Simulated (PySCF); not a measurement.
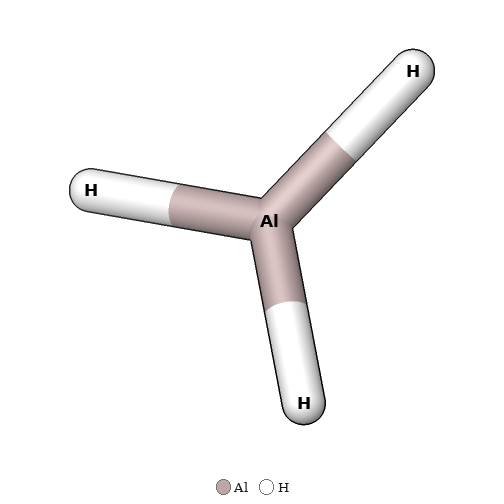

The geometry was computed by an optimisation with PBE0-D4/def2-TZVP. No frequency run is at hand to confirm it as a minimum. Level of theory: CCSD(T)/CBS estimate, frozen core: MP2 correlation extrapolated from def2-TZVPP and def2-QZVPP, CCSD(T) minus MP2 from the smaller set (PySCF 2.14.0).

Computed properties:

The species is AlH3.
- T1 diagnostic: 0.008
